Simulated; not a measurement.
**Metal on semiconductor: SiC/ZrB2**

Aim: where the metal's Fermi level sits in the semiconductor's gap in SiC/ZrB2, and what the stack passes. The semiconductor is SiC zinc blende(111), undoped, with its far face capped by hydrogen, and the metal is ZrB2 AlB2(0001), in direct contact. After relaxation the nearest pair at the metal is B–Si at 2.66 Å, at a slant, too long for a bond. The common net has a side of 3.097 Å, which strains the semiconductor by +0.0 % and the metal by -2.6 %, against typed lattice constants near PBE's. The first steps treat the bulk crystals alone.

Method: PBE DFT, plane waves, PAW files, in the first sound run; inputs show where later runs differ.

## Step 1: The starting structure

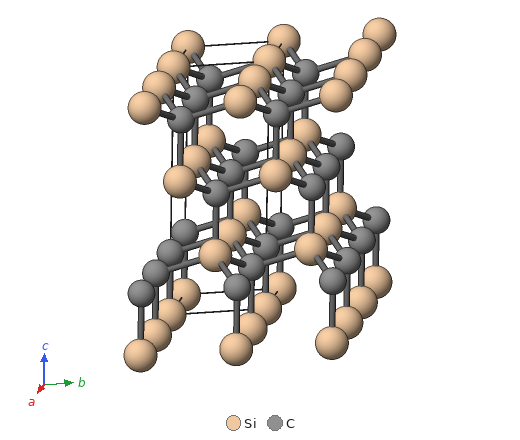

The cell as given, slightly off an axis (silicon light orange, carbon grey). 3×2×1 cells are drawn. Bonds to atoms that aren't drawn are left out. Some periodic images of atoms are drawn too.

## Step 2: The strained electrode, 6 atoms, electrode SiC zinc blende(111)

The electrode is held to the junction's net and relaxed along the normal; its spacing is used for the ideal lead layers.

input.yaml

```yaml
crystal:
  lattice:
    - [3.097, 0.0, 0.0]
    - [-1.5485, 2.6820806755, 0.0]
    - [0.0, 0.0, 7.5866014998]
  atoms:
    - { symbol: Si, position: [0.0, 0.0, 0.0] }
    - { symbol: C, position: [0.0, 0.0, 0.25] }
    - { symbol: Si, position: [0.3333333333, 0.6666666667, 0.3333333333] }
    - { symbol: C, position: [0.3333333333, 0.6666666667, 0.5833333333] }
    - { symbol: Si, position: [0.6666666667, 0.3333333333, 0.6666666667] }
    - { symbol: C, position: [0.6666666667, 0.3333333333, 0.9166666667] }
kpoints:
  mp_grid: { grid: [12, 12, 4] }
scf:
  occupations: { method: fermi_dirac, width: 0.1 }
  max_iter: 150
hamiltonian:
  xc: pbe
relax:
  f_tol: 0.01
  max_steps: 40
  cell: { fix: [a, b, angles] }
```

On the command line:

```bash
> dft run input.yaml --threads 4 --pin off --max-ram 12288MiB --backend cpu --events-out ev --progress --plain --runs-dir out
```

Numbers of over 12 decimals in the logs are rounded to 6 here.

What it wrote:

```text
Engine: dft, aarch64-unknown-linux-gnu
Pseudopotentials: kind: paw
Pseudopotential: Si, paw, valence charge 4, recommended cutoff 420 eV (normal), Si.paw
Pseudopotential: C, paw, valence charge 4, recommended cutoff 420 eV (normal), C.paw
Functional definition: PBE
  parameter kappa = 0.804
  parameter beta = 0.066725
  exchange = pbe_x(kappa = kappa, mu = beta*pi^2/3)
  correlation = pbe_c(beta = beta)
Crystal: 6 atoms, lattice volume = 63.017 Å³
Basis set: ecut = 420 eV, 1225 PW (Γ), exchange–correlation on 48×48×108 points (8 copies of the dense FFT grid, shifted against one another)
Bands: 18, of which v1, the nominal top of the filled ones, is band 12 counted from 1 (11 counted from 0)
Symmetry: 18 space group operations
Space group: R3m (ITA 160), of the structure as read, at distance tolerance 4.0e-5 Å
k-points: 69 of 576 (time reversal used)
Non-local potential: Si, projectors of the file, l = 0: 2, l = 1: 2, l = 2: 2
Non-local potential: C, projectors of the file, l = 0: 2, l = 1: 2, l = 2: 1
PAW form: soft (Blöchl's): semilocal exchange-correlation on the pseudo side does not see the compensation charge
PAW one-centre angular grid: Si, 110 points (default); XC on 64 Gauss nodes
PAW one-centre angular grid: C, 110 points (default); XC on 64 Gauss nodes
Initial density: superposition of atomic densities (neutral atoms: chi_scale 0, normalization atom), corrected by the library's trained network
Initial wavefunctions: pseudopotential atomic-orbital guess
Functional: x = pbe(κ = 0.804, μ = 0.219515), c = pbe(β = 0.066725)
SCF iter   1: F=—  HF=-2661.480583 eV  |F-HF|=—  |Δ(HF+E_count)|=         —  Δρ=2.38e-3  dr2=3.80e-3  ethr=1.77e-3  ⟨swp⟩=5.7  Hψ=7146  notcnv=0
preconditioner: auto → none  [insulator: Δε(μ)=1.348 eV  Ē_g=11.854 eV  σ=0.100 eV  W_gap=1.00  n_scr=4 (ndim 8)  ℏωp=22.9 eV  f_vac=0.000  D(μ)=0.00/eV (n_scr^D=0)  ε∞_Penn≈4.7]
SCF iter   2: F=—  HF=-2661.480514 eV  |F-HF|=—  |Δ(HF+E_count)|=   6.86e-5  Δρ=5.54e-4  dr2=5.85e-5  ethr=1.58e-5  ⟨swp⟩=2.3  Hψ=2590  notcnv=0
SCF iter   3: F=—  HF=-2661.480679 eV  |F-HF|=—  |Δ(HF+E_count)|=   1.65e-4  Δρ=2.58e-4  dr2=1.20e-5  ethr=2.44e-7  ⟨swp⟩=2.8  Hψ=1980  notcnv=0
iter 4 did not close the SCF: its close was put off for the readings that it lacked (scf_convergence_deferred on its scf_iter line)
SCF iter   4: F=-2661.480725 eV  HF=-2661.480725 eV  |F-HF|=1.88e-7  |Δ(HF+E_count)|=   4.61e-5  Δρ=1.36e-5  dr2=5.17e-8  ethr=5.01e-8  ⟨swp⟩=2.0  Hψ=1946  notcnv=0
iter 5 did not close the SCF: its close was put off for the readings that it lacked (scf_convergence_deferred on its scf_iter line)
SCF iter   5: F=-2661.480725 eV  HF=-2661.480725 eV  |F-HF|=7.41e-10  |Δ(HF+E_count)|=   2.12e-7  Δρ=1.49e-6  dr2=9.24e-10  ethr=2.16e-10  ⟨swp⟩=2.0  Hψ=1968  notcnv=0
SCF iter   6: F=-2661.480725 eV  HF=-2661.480725 eV  |F-HF|=3.09e-11  |Δ(HF+E_count)|=  8.72e-10  Δρ=2.40e-7  dr2=2.16e-11  ethr=3.85e-12  ⟨swp⟩=1.4  Hψ=3467  notcnv=0
SCF 1 converged in 6 iterations: F = -2661.480725 eV  dr2 = 2.16e-11
  greatest PAW one-centre occupation: 0.643 electrons in one spin orbital (limit 2), on the C atom at site 5 (counted from 0), in its partial waves of l = 0
relax step   1: F+E_penalty+E_count = -2661.48072521 eV  Δ(F+E_penalty+E_count) = +0.000e0 eV  max|allowed force component| = 6.019e-4 eV/Å  Δτ_max = 0.0000 Å  P = -0.028 GPa  Ω = 63.017 Å³  fix = [a, b, alpha, beta, gamma]  reactions: a -0.015, b -0.015 GPa  (6 SCF iters, dr2 threshold 1.00e-7 eV, accepted)
Crystal: 6 atoms, lattice volume = 63.013 Å³
Initial density: handed on by an earlier stage of this run
Initial wavefunctions: those handed on with the density
iter 1 solved again at ethr=1.37e-9 eV; its pass at ethr=3.10e-3 eV (dr2=3.29e-7 eV) is discarded
SCF iter   1: F=—  HF=-2661.480711 eV  |F-HF|=—  |Δ(HF+E_count)|=         —  Δρ=2.20e-5  dr2=3.34e-7  ethr=1.37e-9  ⟨swp⟩=2.7  Hψ=6870  notcnv=0
preconditioner: auto → none  [insulator: Δε(μ)=1.373 eV  Ē_g=11.864 eV  σ=0.100 eV  W_gap=1.00  n_scr=4 (ndim 8)  ℏωp=22.9 eV  f_vac=0.000  D(μ)=0.00/eV (n_scr^D=0)  ε∞_Penn≈4.7]
SCF iter   2: F=—  HF=-2661.480735 eV  |F-HF|=—  |Δ(HF+E_count)|=   2.39e-5  Δρ=5.92e-6  dr2=1.72e-8  ethr=1.37e-9  ⟨swp⟩=2.0  Hψ=2070  notcnv=0
iter 3 did not close the SCF: its close was put off for the readings that it lacked (scf_convergence_deferred on its scf_iter line)
SCF iter   3: F=-2661.480735 eV  HF=-2661.480735 eV  |F-HF|=8.64e-11  |Δ(HF+E_count)|=   4.45e-9  Δρ=1.91e-6  dr2=1.30e-9  ethr=7.19e-11  ⟨swp⟩=2.1  Hψ=2054  notcnv=0
iter 4 did not close the SCF: its close was put off for the readings that it lacked (scf_convergence_deferred on its scf_iter line)
SCF iter   4: F=-2661.480735 eV  HF=-2661.480735 eV  |F-HF|=1.64e-11  |Δ(HF+E_count)|=  2.50e-11  Δρ=3.09e-7  dr2=2.37e-11  ethr=5.40e-12  ⟨swp⟩=2.0  Hψ=2072  notcnv=0
iter 5 did not close the SCF: its close was put off for the readings that it lacked (scf_convergence_deferred on its scf_iter line)
SCF iter   5: F=-2661.480735 eV  HF=-2661.480735 eV  |F-HF|=9.09e-13  |Δ(HF+E_count)|=  1.86e-11  Δρ=2.91e-8  dr2=3.26e-13  ethr=1.00e-12  ⟨swp⟩=1.0  Hψ=1242  notcnv=0
iter 6 did not close the SCF: its close was put off for the readings that it lacked (scf_convergence_deferred on its scf_iter line)
SCF iter   6: F=-2661.480735 eV  HF=-2661.480735 eV  |F-HF|=4.55e-13  |Δ(HF+E_count)|=  4.55e-13  Δρ=5.73e-9  dr2=1.10e-14  ethr=1.00e-12  ⟨swp⟩=1.0  Hψ=1242  notcnv=0
SCF iter   7: F=-2661.480735 eV  HF=-2661.480735 eV  |F-HF|=0.00e0  |Δ(HF+E_count)|=  1.36e-12  Δρ=1.24e-9  dr2=7.56e-16  ethr=1.00e-12  ⟨swp⟩=1.0  Hψ=2760  notcnv=0
SCF 2 converged in 7 iterations: F = -2661.480735 eV  dr2 = 7.56e-16
relax step   2: F+E_penalty+E_count = -2661.48073472 eV  Δ(F+E_penalty+E_count) = -9.504e-6 eV  max|allowed force component| = 1.022e-3 eV/Å  Δτ_max = 0.0000 Å  P = -0.011 GPa  Ω = 63.013 Å³  energy of the carried Pulay correction = +8.637e-6 eV  fix = [a, b, alpha, beta, gamma]  reactions: a -0.010, b -0.010 GPa  (7 SCF iters, dr2 threshold 7.10e-9 eV, accepted)
Initial wavefunctions: pseudopotential atomic-orbital guess (no wavefunctions were taken with the density)
iter 1 solved again at ethr=7.88e-8 eV; its pass at ethr=3.10e-3 eV (dr2=1.89e-5 eV) is discarded
SCF iter   1: F=—  HF=-2661.480711 eV  |F-HF|=—  |Δ(HF+E_count)|=         —  Δρ=4.10e-6  dr2=4.73e-9  ethr=7.88e-8  ⟨swp⟩=3.0  Hψ=10492  notcnv=0
eigensolver tolerance schedule: the retry pair's looser diagonalisation over-reported the residual by 3996.91 of it (diagonalisation noise at 0.11 of the residual, at the tolerance the schedule requests for it); recorded, not acted on — ethr = c·dr2/N_el stays at c = 1.0e-1
SCF iter   2: F=—  HF=-2661.480735 eV  |F-HF|=—  |Δ(HF+E_count)|=   2.40e-5  Δρ=2.24e-6  dr2=1.79e-9  ethr=1.97e-11  ⟨swp⟩=3.0  Hψ=2815  notcnv=0
SCF iter   3: F=—  HF=-2661.480735 eV  |F-HF|=—  |Δ(HF+E_count)|=  2.13e-10  Δρ=1.44e-6  dr2=6.54e-10  ethr=7.44e-12  ⟨swp⟩=1.0  Hψ=1242  notcnv=0
SCF iter   4: F=—  HF=-2661.480735 eV  |F-HF|=—  |Δ(HF+E_count)|=  4.27e-11  Δρ=9.20e-7  dr2=2.44e-10  ethr=2.73e-12  ⟨swp⟩=1.0  Hψ=1242  notcnv=0
SCF iter   5: F=—  HF=-2661.480735 eV  |F-HF|=—  |Δ(HF+E_count)|=  1.82e-12  Δρ=7.00e-7  dr2=1.37e-10  ethr=1.02e-12  ⟨swp⟩=1.0  Hψ=1242  notcnv=0
SCF iter   6: F=—  HF=-2661.480735 eV  |F-HF|=—  |Δ(HF+E_count)|=  9.09e-13  Δρ=5.39e-7  dr2=8.16e-11  ethr=1.00e-12  ⟨swp⟩=1.0  Hψ=1242  notcnv=0
iter 7 did not close the SCF: its close was put off for the readings that it lacked (scf_convergence_deferred on its scf_iter line)
SCF iter   7: F=-2661.480735 eV  HF=-2661.480735 eV  |F-HF|=1.82e-12  |Δ(HF+E_count)|=  9.09e-13  Δρ=2.86e-7  dr2=2.31e-11  ethr=1.00e-12  ⟨swp⟩=1.0  Hψ=1242  notcnv=0
iter 8 did not close the SCF: its close was put off for the readings that it lacked (scf_convergence_deferred on its scf_iter line)
SCF iter   8: F=-2661.480735 eV  HF=-2661.480735 eV  |F-HF|=4.55e-13  |Δ(HF+E_count)|=  9.09e-13  Δρ=1.04e-7  dr2=3.04e-12  ethr=1.00e-12  ⟨swp⟩=1.0  Hψ=1242  notcnv=0
iter 9 did not close the SCF: its close was put off for the readings that it lacked (scf_convergence_deferred on its scf_iter line)
SCF iter   9: F=-2661.480735 eV  HF=-2661.480735 eV  |F-HF|=4.55e-13  |Δ(HF+E_count)|=  9.09e-13  Δρ=3.64e-8  dr2=3.63e-13  ethr=1.00e-12  ⟨swp⟩=1.0  Hψ=1242  notcnv=0
iter 10 did not close the SCF: its close was put off for the readings that it lacked (scf_convergence_deferred on its scf_iter line)
SCF iter  10: F=-2661.480735 eV  HF=-2661.480735 eV  |F-HF|=1.36e-12  |Δ(HF+E_count)|=  4.55e-13  Δρ=3.81e-10  dr2=8.67e-17  ethr=1.00e-12  ⟨swp⟩=1.0  Hψ=1242  notcnv=0
SCF iter  11: F=-2661.480735 eV  HF=-2661.480735 eV  |F-HF|=9.09e-13  |Δ(HF+E_count)|=  9.09e-13  Δρ=4.02e-10  dr2=8.26e-17  ethr=1.00e-12  ⟨swp⟩=1.0  Hψ=2766  notcnv=0
SCF 3 converged in 11 iterations: F = -2661.480735 eV  dr2 = 8.26e-17
relax step   3: F+E_penalty+E_count = -2661.48073472 eV  Δ(F+E_penalty+E_count) = +2.274e-12 eV  max|allowed force component| = 1.022e-3 eV/Å  Δτ_max = 0.0000 Å  P = -0.012 GPa  Ω = 63.013 Å³  fix = [a, b, alpha, beta, gamma]  reactions: a -0.011, b -0.011 GPa  stress off target by 1.37e-2 GPa on what of the cell is left free  SCF on the basis re-selected at this cell (its energy is not comparable with the rows above)  (11 SCF iters)
basis re-selected at this cell: Δ(F+E_penalty+E_count) = +2.274e-12 eV, ΔP = -0.000 GPa vs the last step (what re-selecting the basis moved, of the pressure what is left beyond the Pulay correction that the steps carried, after the strain that the cell walked since its last selection, with what the two solves' SCF thresholds leave and, on support functions, any second-order correction that the steps lacked; it is no  [...]
SCF converged after 11 iterations
Free energy (F): -2661.480735 eV
Harris-Foulkes:  -2661.480735 eV  (|F-HF|=9.09e-13)
Internal energy: -2661.480680 eV  (E = F + TS)
E sigma→0 (E₀):  -2661.480708 eV
Entropy (-TS):   -0.000054 eV (-0.009 meV/atom)
Fermi energy:    10.071551 eV
--- Per-component energies (eV) ---
  E_band       = 82.509951
  E_kinetic    = 404.742827
  E_local      = -315.956988  (includes V_loc(G=0)·N_el)
  E_nonlocal   = 154.990211
  E_hartree    = 96.611039
  E_xc         = -315.708293
  E_vxc        = -327.066085  (∫ρ·V_xc dr)
  E_paw        = -1836.062422  (= ΣΔE_a)
  E_vpaw       = -27.422126  (= ΣTr[D̂ρ^β])
  E_aug_tail   = 0.000034  (compensation charges beyond the density's cutoff)
  E_ewald      = -850.097088
  E_smearing   = -0.000054  (= −TS)
  E_closure    = 0.000000  (closes the sum)
  Σ components = -2661.480735   (vs F -2661.480735, Δ=0.00e0)
--- Forces (eV/Å), atoms counted from 1 ---
  atom   1  Si    -0.00000000     0.00000000     0.00102225
  atom   2  C      0.00000000    -0.00000000    -0.00102214
  atom   3  Si    -0.00000000     0.00000000     0.00102225
  atom   4  C      0.00000000    -0.00000000    -0.00102214
  atom   5  Si    -0.00000000     0.00000000     0.00102225
  atom   6  C      0.00000000    -0.00000000    -0.00102214
  max |Σ_I F_I| component: 3.54e-7 eV/Å
--- Stress (GPa, compression-positive) ---
       -0.010601       0.000000      -0.000000
        0.000000      -0.010601      -0.000000
       -0.000000      -0.000000      -0.013740
  P = ⅓ Tr σ = -0.0116 GPa (-0.116 kbar)
--- Relaxed structure (2 steps of the walk, 2 accepted, 1 SCFs on fresh bases) ---
  F+E_penalty+E_count = -2661.48073472 eV   max|allowed force component| = 1.022e-3 eV/Å   (the final SCF, on the basis selected at the relaxed cell)
  cell:  # Å, volume = 63.0125 Å³
    - [3.097000, 0, 0]
    - [-1.548500, 2.682081, 0]
    - [0, 0, 7.586017]
  atoms:
    - { symbol: Si, position: [0, 0, -3.873759538431512e-6] }
    - { symbol: C, position: [0, 0, 0.250004] }
    - { symbol: Si, position: [0.333333, 0.666667, 0.333329] }
    - { symbol: C, position: [0.333333, 0.666667, 0.583337] }
    - { symbol: Si, position: [0.666667, 0.333333, 0.666663] }
    - { symbol: C, position: [0.666667, 0.333333, 0.916671] }
```

It took 7.1 s on 4 threads of Arm Neoverse V1, shared host; peak memory 0.43 GiB.

Little changed from the start: no atom moved by 0.005 Å and no cell edge by 0.1 %.

Numbers from this step:

- free energy: -2661.4807 eV
- Fermi energy: 10.07 eV
- pressure: -0.01165 GPa

(Part 1 of 6 ends here.)

[Logs are printed without paths, hosts, clocks, repeated set-up lines and the standing remarks that a program may print on its own settings, such as how far it seeks lower states.]

[Hosts, paths, dates, database ids (printed as entryN), source tags and the programs' standing remarks are cut or masked in the printed files.]
